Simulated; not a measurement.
Single-point calculation, with input and output: LaCoO3

- system: LaCoO3 (Pm-3m, 5 atoms in the cell)
- method: DFT PBEsol, scalar-relativistic, plane waves, PAW, spin-polarised

The structure was built on a prototype by a generator; it need not be a known phase. Figures and captions count atoms from 1; the log counts them from 0 in places.

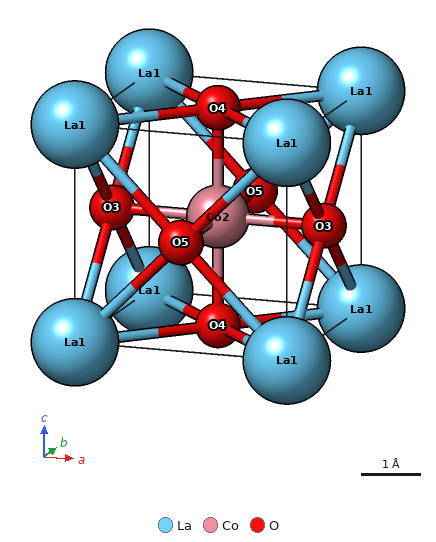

*The input geometry (ball-and-stick view of the cell of the calculation, seen slightly off an axis; atoms are numbered from 1 in the order of the input). An atom can appear more than once, as a periodic image.*

### Input file
```yaml
crystal:
  lattice:
    - [3.83269186, 0.0, 0.0]
    - [0.0, 3.83269186, 0.0]
    - [0.0, 0.0, 3.83269186]
  atoms:
    - { symbol: La, position: [0.0, 0.0, 0.0] }
    - { symbol: Co, position: [0.5, 0.5, 0.5], spin: 4.0 }
    - { symbol: O, position: [0.0, 0.5, 0.5] }
    - { symbol: O, position: [0.5, 0.5, 0.0] }
    - { symbol: O, position: [0.5, 0.0, 0.5] }
basis:
  ecutwfc: 420
kpoints:
  mp_grid: { grid: [6, 6, 6] }
hamiltonian:
  xc: pbesol
scf:
  occupations: { method: gaussian, width: 0.1 }
  lower_state_search: "off"
output:
  forces: true
  stress: true
  eigenvalues: true
  populations: true
magnetization:
  spin_polarized: true
```

Run as:
```bash
dft run input.yaml --threads 8 --pin off --max-ram 14336MiB --backend cpu --events-out ev --progress --plain --runs-dir out
```

### The program's output
```
La: projections on atomic orbitals take those of the free atom [Kr 4d10] 4f0 5s2 5p6 5d1 6s2, of charge +0.00 (hamiltonian.pseudopotentials.projection_atoms); the dataset's partial waves leave at most 1.9e-5 of an orbital's norm unspanned inside its sphere
Engine: dft, aarch64-unknown-linux-gnu
Pseudopotentials: kind: paw
Pseudopotential: La, paw, valence charge 11, recommended cutoff 420 eV (normal), La.paw
Pseudopotential: Co, paw, valence charge 17, recommended cutoff 420 eV (normal), Co.paw
Pseudopotential: O, paw, valence charge 6, recommended cutoff 420 eV (normal), O.paw
Functional definition: PBEsol
  exchange = pbesol_x
  correlation = pbesol_c
Crystal: 5 atoms, lattice volume = 56.300 Å³
Basis set: ecut = 420 eV, 1141 PW (Γ), exchange–correlation on 54×54×54 points (8 copies of the dense FFT grid, shifted against one another)
Bands: 30, of which v1, the nominal top of the filled ones, is band 23 counted from 1 (22 counted from 0)
Symmetry: 48 space group operations
Space group: Pm-3m (ITA 221), of the structure as read, at distance tolerance 3.8e-5 Å
Magnetic group: BNS 221.92 (UNI 1594), of the structure as read, at distance tolerance 3.8e-5 Å
k-points: 20 of 216
Non-local potential: La, projectors of the file, l = 0: 3, l = 1: 2, l = 2: 2, l = 3: 3
Non-local potential: Co, projectors of the file, l = 0: 3, l = 1: 2, l = 2: 3, l = 3: 1
Non-local potential: O, projectors of the file, l = 0: 2, l = 1: 2, l = 2: 1
PAW form: soft (Blöchl's): semilocal exchange-correlation on the pseudo side does not see the compensation charge
PAW frozen core: La, regenerated for the run's functional, and the local potential with it (the file was generated under x = pbe(κ = 0.804, μ = 0.2195149727645171), c = pbe(β = 0.06672455060314922))
PAW frozen core: Co, regenerated for the run's functional, and the local potential with it (the file was generated under x = pbe(κ = 0.804, μ = 0.2195149727645171), c = pbe(β = 0.06672455060314922))
PAW frozen core: O, regenerated for the run's functional, and the local potential with it (the file was generated under x = pbe(κ = 0.804, μ = 0.2195149727645171), c = pbe(β = 0.06672455060314922))
PAW one-centre angular grid: La, 590 points (default); XC on 64 Gauss nodes
PAW one-centre angular grid: Co, 590 points (default); XC on 64 Gauss nodes
PAW one-centre angular grid: O, 110 points (default); XC on 64 Gauss nodes
Initial density: superposition of atomic densities (chi_scale 0.1, normalization cell, long waves kept (reshape's long-wave potential 0.00 eV rms))
Starting moments: Σ|m| = 4 μB on 1 of 5 sites
Initial wavefunctions: pseudopotential atomic-orbital guess
Functional: x = pbesol(κ = 0.804, μ = 0.12345679012345678), c = pbesol(β = 0.046)
SCF iter   1: F=—  HF=-12940.418376 eV  |F-HF|=—  |Δ(HF+E_count)|=         —  Δρ=1.58e-1 (↑7.70e-2 ↓1.58e-1)  dr2=6.53e0  dr2_m=6.00e0  M=2.094 μB ∫|m|=2.126 μB  β_m=0.30  ethr=3.10e-3  ⟨swp⟩=3.7  Hψ=4337  notcnv=0
preconditioner: auto → Kerker (q_TF=auto, 2.638 Å⁻¹)  [metal: Δε(μ)=0.039 eV  Ē_g=9.585 eV  σ=0.100 eV  W_gap=0.21  n_scr=18 (ndim 8)  ℏωp=29.7 eV  f_vac=0.000  D(μ)=4.45/eV (n_scr^D=56)]
spin=Collinear: Kerker preconditioning applied to the charge; magnetization (m = ρ↑ − ρ↓) channel mixes plain (no charge-response kernel on spin).
SCF iter   2: F=—  HF=-12940.076717 eV  |F-HF|=—  |Δ(HF+E_count)|=   3.42e-1  Δρ=6.80e-2 (↑6.80e-2 ↓4.03e-2)  dr2=7.18e-1  dr2_m=1.27e0  M=2.500 μB ∫|m|=2.537 μB  β_m=0.30  ethr=3.10e-3  ⟨swp⟩=2.5  Hψ=2482  notcnv=0  defer=57
SCF iter   3: F=—  HF=-12940.211032 eV  |F-HF|=—  |Δ(HF+E_count)|=   1.34e-1  Δρ=5.26e-2 (↑5.26e-2 ↓5.03e-2)  dr2=2.26e-1  dr2_m=1.25e0  M=2.265 μB ∫|m|=2.305 μB  β_m=0.30  ethr=1.56e-3  ⟨swp⟩=2.1  Hψ=1820  notcnv=0  defer=60
SCF iter   4: F=—  HF=-12940.348007 eV  |F-HF|=—  |Δ(HF+E_count)|=   1.37e-1  Δρ=3.93e-2 (↑3.93e-2 ↓3.53e-2)  dr2=5.00e-2  dr2_m=6.99e-1  M=2.232 μB ∫|m|=2.270 μB  β_m=0.30  ethr=4.92e-4  ⟨swp⟩=2.6  Hψ=2080  notcnv=0  defer=62
SCF iter   5: F=—  HF=-12940.408486 eV  |F-HF|=—  |Δ(HF+E_count)|=   6.05e-2  Δρ=3.15e-2 (↑3.14e-2 ↓3.15e-2)  dr2=3.22e-3  dr2_m=5.09e-1  M=2.140 μB ∫|m|=2.186 μB  β_m=0.30  ethr=1.09e-4  ⟨swp⟩=2.5  Hψ=2493  notcnv=0  defer=66
SCF iter   6: F=—  HF=-12940.447166 eV  |F-HF|=—  |Δ(HF+E_count)|=   3.87e-2  Δρ=2.68e-2 (↑2.52e-2 ↓2.68e-2)  dr2=1.84e-3  dr2_m=3.49e-1  M=2.088 μB ∫|m|=2.136 μB  β_m=0.30  ethr=7.01e-6  ⟨swp⟩=2.1  Hψ=2278  notcnv=0  defer=66
SCF iter   7: F=—  HF=-12940.472861 eV  |F-HF|=—  |Δ(HF+E_count)|=   2.57e-2  Δρ=2.00e-2 (↑1.98e-2 ↓2.00e-2)  dr2=3.19e-4  dr2_m=2.03e-1  M=2.080 μB ∫|m|=2.123 μB  β_m=0.30  ethr=4.00e-6  ⟨swp⟩=2.0  Hψ=2345  notcnv=0  defer=67
SCF iter   8: F=—  HF=-12940.486510 eV  |F-HF|=—  |Δ(HF+E_count)|=   1.36e-2  Δρ=1.62e-2 (↑1.47e-2 ↓1.62e-2)  dr2=1.53e-3  dr2_m=1.23e-1  M=2.072 μB ∫|m|=2.111 μB  β_m=0.30  ethr=6.94e-7  ⟨swp⟩=2.0  Hψ=2133  notcnv=0  defer=65
Mixer restart at iter 8: flushing history
spin-set hold released at iteration 8 (site moments contracting): the magnetisation degrees of freedom join the quasi-Newton model from the next iteration; the mixer history was flushed
SCF iter   9: F=—  HF=-12940.494272 eV  |F-HF|=—  |Δ(HF+E_count)|=   7.76e-3  Δρ=1.24e-2 (↑1.18e-2 ↓1.24e-2)  dr2=6.82e-4  dr2_m=7.55e-2  M=2.060 μB ∫|m|=2.098 μB  β_m=0.61  ethr=6.94e-7  ⟨swp⟩=2.0  Hψ=1787  notcnv=0  defer=65
SCF iter  10: F=—  HF=-12940.509425 eV  |F-HF|=—  |Δ(HF+E_count)|=   1.52e-2  Δρ=9.07e-3 (↑5.78e-3 ↓9.07e-3)  dr2=7.77e-3  dr2_m=2.72e-2  M=1.898 μB ∫|m|=1.946 μB  β_m=0.60  ethr=6.94e-7  ⟨swp⟩=2.9  Hψ=2353  notcnv=0  defer=65
SCF iter  11: F=—  HF=-12940.511547 eV  |F-HF|=—  |Δ(HF+E_count)|=   2.12e-3  Δρ=7.52e-3 (↑6.92e-3 ↓7.52e-3)  dr2=1.82e-3  dr2_m=2.57e-2  M=1.817 μB ∫|m|=1.873 μB  β_m=0.80  ethr=6.94e-7  ⟨swp⟩=2.3  Hψ=2215  notcnv=0  defer=64
SCF iter  12: F=—  HF=-12940.516169 eV  |F-HF|=—  |Δ(HF+E_count)|=   4.62e-3  Δρ=8.80e-3 (↑7.63e-3 ↓8.80e-3)  dr2=2.60e-3  dr2_m=3.35e-2  M=1.685 μB ∫|m|=1.751 μB  β_m=0.90  ethr=6.94e-7  ⟨swp⟩=2.0  Hψ=2124  notcnv=0  defer=64
SCF iter  13: F=—  HF=-12940.522751 eV  |F-HF|=—  |Δ(HF+E_count)|=   6.58e-3  Δρ=8.69e-3 (↑8.02e-3 ↓8.69e-3)  dr2=2.04e-3  dr2_m=3.50e-2  M=1.560 μB ∫|m|=1.631 μB  β_m=0.22  ethr=6.94e-7  ⟨swp⟩=2.0  Hψ=2062  notcnv=0  defer=64
SCF iter  14: F=—  HF=-12940.525741 eV  |F-HF|=—  |Δ(HF+E_count)|=   2.99e-3  Δρ=7.53e-3 (↑6.81e-3 ↓7.53e-3)  dr2=1.70e-3  dr2_m=2.57e-2  M=1.524 μB ∫|m|=1.595 μB  β_m=0.01  ethr=6.94e-7  ⟨swp⟩=2.0  Hψ=1905  notcnv=0  defer=64
SCF iter  15: F=—  HF=-12940.529263 eV  |F-HF|=—  |Δ(HF+E_count)|=   3.52e-3  Δρ=3.87e-3 (↑3.87e-3 ↓3.72e-3)  dr2=1.15e-3  dr2_m=6.93e-3  M=1.497 μB ∫|m|=1.560 μB  β_m=0.45  ethr=6.94e-7  ⟨swp⟩=2.2  Hψ=1926  notcnv=0  defer=62
SCF iter  16: F=—  HF=-12940.526416 eV  |F-HF|=—  |Δ(HF+E_count)|=   2.85e-3  Δρ=2.27e-3 (↑2.03e-3 ↓2.27e-3)  dr2=7.97e-5  dr2_m=2.34e-3  M=1.232 μB ∫|m|=1.298 μB  β_m=0.47  ethr=6.94e-7  ⟨swp⟩=2.9  Hψ=2487  notcnv=0  defer=62
SCF iter  17: F=—  HF=-12940.527893 eV  |F-HF|=—  |Δ(HF+E_count)|=   1.48e-3  Δρ=3.11e-3 (↑2.81e-3 ↓3.11e-3)  dr2=1.86e-4  dr2_m=4.35e-3  M=1.337 μB ∫|m|=1.394 μB  β_m=0.73  ethr=1.73e-7  ⟨swp⟩=2.1  Hψ=2291  notcnv=0  defer=63
SCF iter  18: F=—  HF=-12940.529124 eV  |F-HF|=—  |Δ(HF+E_count)|=   1.23e-3  Δρ=2.99e-3 (↑2.55e-3 ↓2.99e-3)  dr2=2.76e-4  dr2_m=3.75e-3  M=1.408 μB ∫|m|=1.460 μB  β_m=0.87  ethr=1.73e-7  ⟨swp⟩=2.0  Hψ=2062  notcnv=0  defer=63
SCF iter  19: F=—  HF=-12940.529717 eV  |F-HF|=—  |Δ(HF+E_count)|=   5.93e-4  Δρ=2.04e-3 (↑1.92e-3 ↓2.04e-3)  dr2=9.43e-5  dr2_m=1.91e-3  M=1.441 μB ∫|m|=1.492 μB  β_m=0.93  ethr=1.73e-7  ⟨swp⟩=2.0  Hψ=1979  notcnv=0  defer=63
SCF iter  20: F=—  HF=-12940.530121 eV  |F-HF|=—  |Δ(HF+E_count)|=   4.04e-4  Δρ=5.34e-4 (↑2.27e-4 ↓5.34e-4)  dr2=5.82e-5  dr2_m=6.27e-5  M=1.472 μB ∫|m|=1.525 μB  β_m=0.84  ethr=1.73e-7  ⟨swp⟩=2.0  Hψ=2068  notcnv=0  defer=63
SCF iter  21: F=—  HF=-12940.530104 eV  |F-HF|=—  |Δ(HF+E_count)|=   1.72e-5  Δρ=9.62e-4 (↑9.62e-4 ↓9.12e-4)  dr2=1.48e-5  dr2_m=4.32e-4  M=1.461 μB ∫|m|=1.513 μB  β_m=0.84  ethr=1.26e-7  ⟨swp⟩=2.0  Hψ=1831  notcnv=0  defer=63
SCF iter  22: F=—  HF=-12940.530187 eV  |F-HF|=—  |Δ(HF+E_count)|=   8.29e-5  Δρ=1.57e-4 (↑1.10e-4 ↓1.57e-4)  dr2=1.69e-6  dr2_m=8.81e-6  M=1.476 μB ∫|m|=1.529 μB  β_m=0.92  ethr=3.22e-8  ⟨swp⟩=2.1  Hψ=2090  notcnv=0  defer=63
SCF iter  23: F=—  HF=-12940.530186 eV  |F-HF|=—  |Δ(HF+E_count)|=   8.67e-7  Δρ=1.72e-4 (↑1.50e-4 ↓1.72e-4)  dr2=5.98e-7  dr2_m=1.29e-5  M=1.472 μB ∫|m|=1.525 μB  β_m=0.92  ethr=3.68e-9  ⟨swp⟩=2.3  Hψ=2086  notcnv=0  defer=63
iter 24 did not close the SCF: its close was put off for a magnetic moment that had not settled (scf_convergence_deferred on its scf_iter line)
SCF iter  24: F=-12940.530188 eV  HF=-12940.530188 eV  |F-HF|=2.57e-9  |Δ(HF+E_count)|=   2.27e-6  Δρ=1.45e-5 (↑1.01e-5 ↓1.45e-5)  dr2=1.02e-8  dr2_m=7.54e-8  M=1.474 μB ∫|m|=1.527 μB  β_m=0.84  ethr=2.17e-10  ⟨swp⟩=9.1  Hψ=5925  notcnv=0
SCF iter  25: F=-12940.530188 eV  HF=-12940.530188 eV  |F-HF|=5.95e-10  |Δ(HF+E_count)|=   1.14e-8  Δρ=4.05e-6 (↑4.05e-6 ↓2.22e-6)  dr2=1.37e-9  dr2_m=4.80e-9  M=1.474 μB ∫|m|=1.527 μB  ethr=2.21e-11  ⟨swp⟩=1.9  Hψ=3322  notcnv=0
SCF 1 converged in 25 iterations: F = -12940.530188 eV  dr2 = 1.37e-9
  greatest PAW one-centre occupation: 1.001 electrons in one spin orbital (limit 2), on the Co atom at site 1 (counted from 0), in its partial waves of l = 1
```

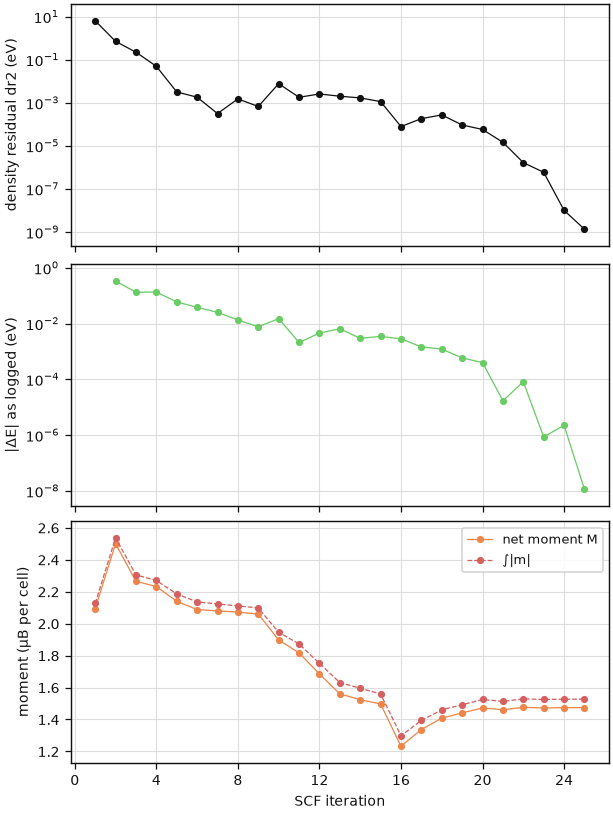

*Convergence of the self-consistent field: density residual dr2, size of the energy change and magnetic moment against the SCF iteration.*

The residual falls unevenly and jumps up by a factor of two or more 3 times on the way down. The net moment goes from 2.1 to 1.5 μB per cell.

```
SCF converged after 25 iterations
Magnetization: 1.4742 μB (23.7371 up, 22.2629 down)
Absolute magnetization: 1.5297 μB (∫|ρ↑−ρ↓|, with the PAW one-centre terms)
Spin contamination: 0.0194 ħ² per cell (⟨S²⟩ above its minimum at these occupations)
Per-site moments (μB) at R_I (Å): [(-0.0003073455806511247, 1.1179254918168489), (1.2415773840182074, 0.7904926961250001), (0.04484107719284381, 0.7904926961250001), (0.04484107719284386, 0.7904926961250001), (0.04484107719284353, 0.7904926961250001)]
Free energy (F): -12940.530188 eV
Harris-Foulkes:  -12940.530188 eV  (|F-HF|=5.95e-10)
Internal energy: -12940.506744 eV  (E = F + TS)
E sigma→0 (E₀):  -12940.518466 eV
Entropy (-TS):   -0.023444 eV (-4.689 meV/atom)
Fermi energy:    13.791159 eV
--- Per-component energies (eV) ---
  E_band       = -258.714661
  E_kinetic    = 1162.728407
  E_local      = -5002.094581  (includes V_loc(G=0)·N_el)
  E_nonlocal   = 699.043827
  E_hartree    = 2082.555457
  E_xc         = -514.050820
  E_vxc        = -631.565619  (∫ρ·V_xc dr)
  E_paw        = -7264.841167  (= ΣΔE_a)
  E_vpaw       = -651.947769  (= ΣTr[D̂ρ^β])
  E_aug_tail   = 0.007219  (compensation charges beyond the density's cutoff)
  E_ewald      = -4104.318878
  E_core_change = 0.463792  (= ΣΔE_core)
  E_smearing   = -0.023444  (= −TS)
  E_closure    = -0.000000  (closes the sum)
  Σ components = -12940.530188   (vs F -12940.530188, Δ=0.00e0)
--- Forces (eV/Å), atoms counted from 1 ---
  atom   1  La    -0.00000000     0.00000000    -0.00000000
  atom   2  Co     0.00000000     0.00000000     0.00000000
  atom   3  O      0.00000000     0.00000000    -0.00000000
  atom   4  O      0.00000000     0.00000000     0.00000000
  atom   5  O     -0.00000000    -0.00000000     0.00000000
  max |Σ_I F_I| component: 6.39e-29 eV/Å
--- Stress (GPa, compression-positive) ---
       -8.014407       0.000000      -0.000000
       -0.000000      -8.014407       0.000000
        0.000000       0.000000      -8.014407
  P = ⅓ Tr σ = -8.0144 GPa (-80.144 kbar)
--- Band table (eV; the first three rows and the last of 40) ---
  k-point 0 ↑: bands = ["-82.3739", "-45.7730", "-45.7730", "-45.7730", "-18.1093", "-5.5311", "-4.0322", "-4.0322", "-1.6405", "-1.6405", "-1.6405", "8.5782", "8.5782", "8.5782", "10.7292", "10.7292", "10.7292", "11.1764", "11.1764", "11.1764", "11.9974", "11.9974", "11.9974", "12.1360", "12.1360", "15.7425", "15.7425", "16.8061", "17.0152", "17.0152"]
  k-point 1 ↑: bands = ["-82.3739", "-45.7733", "-45.7730", "-45.7730", "-18.0891", "-5.6071", "-4.1888", "-4.0180", "-1.6053", "-1.6053", "-1.3472", "8.1407", "8.5158", "8.5158", "10.1290", "10.1290", "10.3911", "10.9916", "11.1878", "11.4365", "11.4365", "12.1415", "12.2141", "12.2141", "13.1590", "16.0895", "16.2019", "16.8021", "16.9815", "16.9815"]
  k-point 2 ↑: bands = ["-82.3739", "-45.7738", "-45.7729", "-45.7729", "-18.0483", "-5.8338", "-4.2938", "-3.9893", "-1.5331", "-1.5331", "-0.8965", "7.4396", "8.3374", "8.3374", "9.5978", "9.5978", "9.8446", "10.1112", "11.2107", "11.3099", "11.3099", "12.1467", "12.7146", "12.7146", "13.9712", "16.4638", "16.7172", "16.7944", "16.9257", "16.9257"]
  k-point 19 ↓: bands = ["-80.7975", "-44.2363", "-44.2363", "-44.2363", "-17.8998", "-4.2361", "-4.2361", "-4.2361", "-2.2206", "-2.2206", "-2.2206", "5.9950", "8.1849", "8.1849", "9.0569", "9.0569", "9.0569", "12.1780", "12.1780", "12.1780", "14.2162", "14.2162", "14.2162", "16.7002", "16.7002", "16.7002", "16.9183", "17.1563", "17.1563", "17.1563"]
--- Löwdin populations: 5 sites ---
  site symbol       q [e]    m [muB]
     0     La     10.1288     0.0015
     1     Co     15.8100     1.2706
     2      O      6.6353     0.0665
     3      O      6.6353     0.0665
     4      O      6.6353     0.0665
  spilling = 0.003378 (of n_electrons = 46.000000)
```

### File populations.tsv
```
# site	symbol	l	j	q_up	q_dn
# orbitals = lowdin
# n_electrons = 46.000000
# spilling = 0.003378
# projection_atom_La: [Kr 4d10] 4f0 5s2 5p6 5d1 6s2
0	La	0_5S	-	0.964919	0.964690
0	La	0_6S	-	0.182198	0.180542
0	La	1_5P	-	2.977549	2.975217
0	La	2_5D	-	0.797603	0.795919
0	La	3_4F	-	0.142894	0.147259
1	Co	0_3S	-	0.988811	0.989062
1	Co	0_4S	-	0.219970	0.212895
1	Co	1_3P	-	2.997266	2.997109
1	Co	2_3D	-	4.334266	3.070613
2	O	0_2S	-	0.883786	0.870418
2	O	1_2P	-	2.467110	2.413959
3	O	0_2S	-	0.883786	0.870418
3	O	1_2P	-	2.467110	2.413959
4	O	0_2S	-	0.883786	0.870418
4	O	1_2P	-	2.467110	2.413959
```

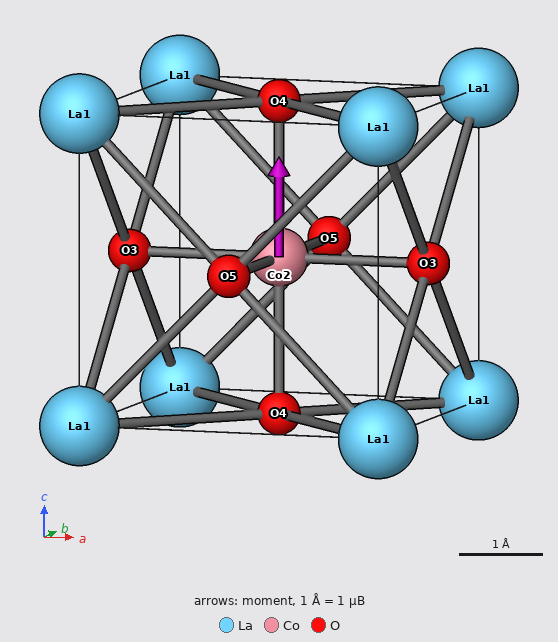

*Magnetic moments of the sites as pink arrows (ball-and-stick view of the cell of the calculation, seen slightly off an axis; atoms are numbered from 1 in the order of the input); small moments hardly show. The run is collinear, so the axis drawn is arbitrary.*

Site moments: Co2 (1.24 μB). They are counted near the atoms and needn't add up to the moment of the cell.

### Summary

```tsv
quantity	value
outcome	converged
space group (tolerance 0.01 Å)	Pm-3m (221)
electrons treated	46
free energy	−12940.5302 eV
Fermi energy	13.791 eV
gap on the k-point mesh	none (metallic)
net moment of the cell	1.47 μB
integrated absolute moment	1.53 μB
pressure	−8.01 GPa
largest force (length of the vector)	under 0.001 eV/Å
hardware	8 threads of Arm Neoverse V1, 24 GiB of memory available, shared host
wall time	2.2 s (CPU time 13 s)
peak memory	0.44 GiB
```

The electronic state found may not be the lowest one. The cell is under a tension of 8.0 GPa at this level, so it is not at its equilibrium volume.
